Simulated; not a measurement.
# Single-point calculation of Al4Ni

The run: single-point calculation of Al4Ni (10 atoms in the cell). Method and program: DFT, PBE, plane waves, PAW, no spin polarisation.

The structure was made by a generator, so it may or may not be a known phase. Figures and captions count atoms from 1; the log counts them from 0 in places.

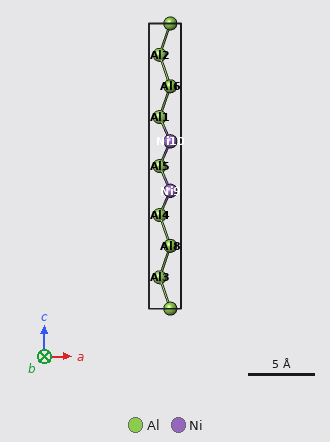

Fig. 1: The structure (ball-and-stick view of the cell of the calculation, along the b axis; atoms are numbered from 1 in the order of the input).

Input file
```yaml
crystal:
  lattice:
    - [2.820273588, 0.0, 0.0]
    - [-1.410136794, 2.4424285728, 0.0]
    - [0.0, 0.0, 21.7379716495]
  atoms:
    - { symbol: Al, position: [0.3333333333, 0.6666666667, 0.671815454] }
    - { symbol: Al, position: [0.3333333333, 0.6666666667, 0.8901180496] }
    - { symbol: Al, position: [0.3333333333, 0.6666666667, 0.1098819504] }
    - { symbol: Al, position: [0.3333333333, 0.6666666667, 0.328184546] }
    - { symbol: Al, position: [0.3333333333, 0.6666666667, 0.5] }
    - { symbol: Al, position: [0.6666666667, 0.3333333333, 0.7798315088] }
    - { symbol: Al, position: [0.6666666667, 0.3333333333, 0.0] }
    - { symbol: Al, position: [0.6666666667, 0.3333333333, 0.2201684912] }
    - { symbol: Ni, position: [0.6666666667, 0.3333333333, 0.4132897359] }
    - { symbol: Ni, position: [0.6666666667, 0.3333333333, 0.5867102641] }
  symmetry: { detect: false }
basis:
  ecutwfc: 420
kpoints:
  mp_grid: { grid: [18, 18, 2] }
hamiltonian:
  xc: pbe
scf:
  occupations: { method: gaussian, width: 0.1 }
output:
  forces: true
  eigenvalues: true
  stress: true
```

Command:
```bash
dft run input.yaml --threads 1 --pin off --max-ram 2560MiB --backend cpu --events-out ev --progress --plain --runs-dir out
```

Log
```
Engine: dft, aarch64-unknown-linux-gnu
Pseudopotentials: kind: paw
Pseudopotential: Al, paw, valence charge 3, recommended cutoff 420 eV (normal), Al.paw
Pseudopotential: Ni, paw, valence charge 18, recommended cutoff 420 eV (normal), Ni.paw
Functional definition: PBE
  parameter kappa = 0.804
  parameter beta = 0.06672455060314922
  exchange = pbe_x(kappa = kappa, mu = beta*pi^2/3)
  correlation = pbe_c(beta = beta)
Crystal: 10 atoms, lattice volume = 149.738 Å³
Basis set: ecut = 420 eV, 2965 PW (Γ), exchange–correlation on 40×40×300 points (8 copies of the dense FFT grid, shifted against one another)
Bands: 40, of which v1, the nominal top of the filled ones, is band 30 counted from 1 (29 counted from 0)
Symmetry: 1 space group operations
k-points: 328 of 648 (time reversal used)
Non-local potential: Al, projectors of the file, l = 0: 2, l = 1: 2, l = 2: 1
Non-local potential: Ni, projectors of the file, l = 0: 3, l = 1: 2, l = 2: 3, l = 3: 1
PAW form: soft (Blöchl's): semilocal exchange-correlation on the pseudo side does not see the compensation charge
PAW one-centre angular grid: Al, 110 points (default); XC on 64 Gauss nodes
PAW one-centre angular grid: Ni, 590 points (default); XC on 64 Gauss nodes
Initial density: superposition of atomic densities (neutral atoms: chi_scale 0, normalization atom), corrected by the library's trained network
Initial wavefunctions: pseudopotential atomic-orbital guess
Functional: x = pbe(κ = 0.804, μ = 0.2195149727645171), c = pbe(β = 0.06672455060314922)
SCF iter   1: F=—  HF=-15981.053910 eV  |F-HF|=—  |Δ(HF+E_count)|=         —  Δρ=2.73e-3  dr2=1.16e-1  ethr=1.77e-3  ⟨swp⟩=7.1  Hψ=59004  notcnv=0  defer=105
preconditioner: auto → Kerker (q_TF=auto, 2.343 Å⁻¹)  [metal: Δε(μ)=0.006 eV  Ē_g=6.507 eV  σ=0.100 eV  W_gap=0.03  n_scr=16 (ndim 8)  ℏωp=20.1 eV  f_vac=0.000  D(μ)=4.47/eV (n_scr^D=16)]
SCF iter   2: F=—  HF=-15981.052371 eV  |F-HF|=—  |Δ(HF+E_count)|=   1.54e-3  Δρ=2.02e-3  dr2=4.65e-2  ethr=1.94e-4  ⟨swp⟩=1.0  Hψ=15744  notcnv=0  defer=116
SCF iter   3: F=—  HF=-15981.051088 eV  |F-HF|=—  |Δ(HF+E_count)|=   1.28e-3  Δρ=1.74e-3  dr2=3.25e-3  ethr=7.75e-5  ⟨swp⟩=1.0  Hψ=12081  notcnv=0  defer=116
SCF iter   4: F=—  HF=-15981.050832 eV  |F-HF|=—  |Δ(HF+E_count)|=   2.56e-4  Δρ=6.05e-4  dr2=4.32e-4  ethr=5.41e-6  ⟨swp⟩=1.4  Hψ=14272  notcnv=0  defer=116
SCF iter   5: F=—  HF=-15981.050783 eV  |F-HF|=—  |Δ(HF+E_count)|=   4.93e-5  Δρ=1.76e-4  dr2=3.52e-5  ethr=7.19e-7  ⟨swp⟩=1.3  Hψ=13011  notcnv=0  defer=116
SCF iter   6: F=—  HF=-15981.050810 eV  |F-HF|=—  |Δ(HF+E_count)|=   2.68e-5  Δρ=3.75e-5  dr2=3.72e-6  ethr=5.87e-8  ⟨swp⟩=2.0  Hψ=17403  notcnv=0  defer=116
SCF iter   7: F=—  HF=-15981.050810 eV  |F-HF|=—  |Δ(HF+E_count)|=   6.83e-8  Δρ=1.55e-5  dr2=3.73e-7  ethr=6.20e-9  ⟨swp⟩=1.1  Hψ=12157  notcnv=0  defer=116
SCF iter   8: F=-15981.050810 eV  HF=-15981.050810 eV  |F-HF|=1.14e-8  |Δ(HF+E_count)|=   3.39e-8  Δρ=1.52e-6  dr2=9.89e-9  ethr=1.67e-10  ⟨swp⟩=9.8  Hψ=56627  notcnv=0
SCF 1 converged in 8 iterations: F = -15981.050810 eV  dr2 = 9.89e-9
  greatest PAW one-centre occupation: 1.001 electrons in one spin orbital (limit 2), on the Ni atom at site 8 (counted from 0), in its partial waves of l = 1
```

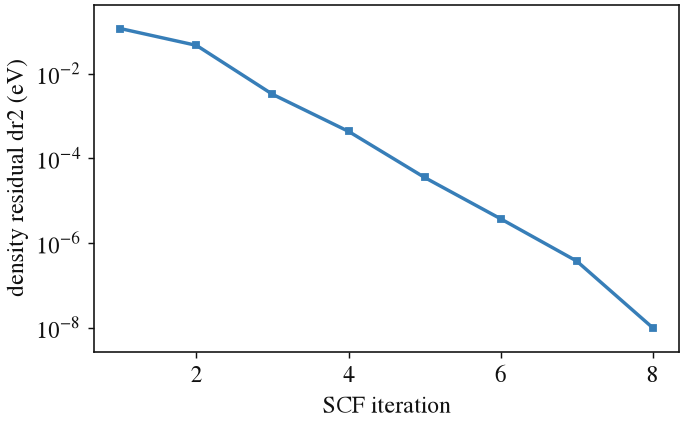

Fig. 2: Convergence of the self-consistent field: density residual dr2 against the SCF iteration. The residual falls at every step.

```
SCF converged after 8 iterations
Free energy (F): -15981.050810 eV
Harris-Foulkes:  -15981.050810 eV  (|F-HF|=1.14e-8)
Internal energy: -15981.029097 eV  (E = F + TS)
E sigma→0 (E₀):  -15981.039953 eV
Entropy (-TS):   -0.021713 eV (-2.171 meV/atom)
Fermi energy:    9.646217 eV
--- Per-component energies (eV) ---
  E_band       = -752.340280
  E_kinetic    = 754.825060
  E_local      = -33606.395213  (includes V_loc(G=0)·N_el)
  E_nonlocal   = 1359.582912
  E_hartree    = 16142.832797
  E_xc         = -489.070862
  E_vxc        = -452.397371  (∫ρ·V_xc dr)
  E_paw        = -7005.667260  (= ΣΔE_a)
  E_vpaw       = -1093.643101  (= ΣTr[D̂ρ^β])
  E_aug_tail   = 0.001004  (compensation charges beyond the density's cutoff)
  E_ewald      = 6862.862466
  E_smearing   = -0.021713  (= −TS)
  E_closure    = 0.000000  (closes the sum)
  Σ components = -15981.050810   (vs F -15981.050810, Δ=0.00e0)
--- Forces (eV/Å), atoms counted from 1 ---
  atom   1  Al    -0.00000001    -0.00000001     0.00077131
  atom   2  Al     0.00000000     0.00000000     0.00005347
  atom   3  Al     0.00000000     0.00000000    -0.00005350
  atom   4  Al    -0.00000000     0.00000000    -0.00077199
  atom   5  Al    -0.00000000    -0.00000001     0.00000081
  atom   6  Al     0.00000000     0.00000001     0.00054027
  atom   7  Al     0.00000000    -0.00000000    -0.00000001
  atom   8  Al     0.00000000    -0.00000000    -0.00054047
  atom   9  Ni     0.00000002     0.00000001    -0.00460778
  atom  10  Ni     0.00000001    -0.00000003     0.00460595
  max |Σ_I F_I| component: 1.94e-6 eV/Å
--- Stress (GPa, compression-positive) ---
        0.032344      -0.000000      -0.000000
       -0.000000       0.032344       0.000000
       -0.000000      -0.000000      -0.005943
  P = ⅓ Tr σ = 0.0196 GPa (0.196 kbar)
--- Band table (eV; the first three rows and the last of 328) ---
  k-point 0: bands = ["-93.5071", "-93.5071", "-54.1207", "-54.1203", "-53.7930", "-53.7930", "-53.7930", "-53.7930", "-1.4584", "-1.2173", "-0.9449", "-0.1718", "-0.0779", "1.2001", "1.7247", "3.4511", "3.8177", "5.8326", "5.9977", "7.3204", "7.6174", "7.8668", "7.8668", "7.8758", "7.8758", "8.1251", "8.1251", "8.1753", "8.1753", "9.3636", "10.8477", "13.6017", "14.4934", "17.7253", "18.1940", "20.8781", "20.8781", "21.0844", "21.0844", "21.1133"]
  k-point 1: bands = ["-93.5071", "-93.5071", "-54.1207", "-54.1203", "-53.7930", "-53.7930", "-53.7930", "-53.7930", "-1.4360", "-1.2921", "-0.7640", "-0.5452", "0.3702", "0.7712", "2.2344", "2.7677", "4.8057", "4.8153", "6.4193", "7.3220", "7.8121", "7.8668", "7.8668", "7.8758", "7.8758", "8.1251", "8.1251", "8.1753", "8.1753", "8.9435", "11.4052", "12.7497", "15.8866", "16.0771", "19.6141", "20.2577", "20.8904", "20.8904", "21.0402", "21.0402"]
  k-point 2: bands = ["-93.5069", "-93.5069", "-54.1205", "-54.1202", "-53.7942", "-53.7942", "-53.7933", "-53.7933", "-1.3818", "-1.1411", "-0.8680", "-0.0968", "-0.0021", "1.2721", "1.8010", "3.5212", "3.8913", "5.8887", "6.0487", "7.3512", "7.5858", "7.8394", "7.8502", "7.8955", "7.9044", "8.1154", "8.1258", "8.1666", "8.1872", "9.4748", "10.9058", "13.6699", "14.5409", "17.7607", "18.1835", "19.2355", "19.5708", "19.9009", "19.9076", "20.1247"]
  k-point 327: bands = ["-93.5033", "-93.5033", "-54.1158", "-54.1156", "-53.8337", "-53.8336", "-53.8034", "-53.8034", "4.2785", "4.4964", "4.6208", "4.7251", "4.9633", "5.0730", "5.1183", "5.1183", "5.7763", "6.0192", "6.0712", "6.3622", "6.8208", "7.0493", "7.3891", "7.4588", "7.8081", "7.8913", "8.1346", "8.2192", "8.7415", "8.9755", "8.9763", "9.5238", "9.7695", "10.0978", "11.1134", "11.4441", "12.0808", "12.2215", "13.4117", "14.1558"]
```

Key numbers

| quantity | value |
| --- | --- |
| outcome | converged |
| space group (tolerance 0.01 Å) | P-6m2 (187) |
| electrons treated | 60 |
| free energy | −15981.0508 eV |
| Fermi energy | 9.646 eV |
| gap on the k-point mesh | none (metallic) |
| pressure | 0.02 GPa |
| largest force (length of the vector) | 0.005 eV/Å |
| hardware | 1 thread of Arm Neoverse V2, 24 GiB of memory available, shared host |
| wall time | 2.5 min |
| peak memory | 1.4 GiB |

Remarks

Settings chosen away from the usual ones: crystal.symmetry set to {"detect": false}. The run has no spin polarisation, so a magnetic state may lie lower.
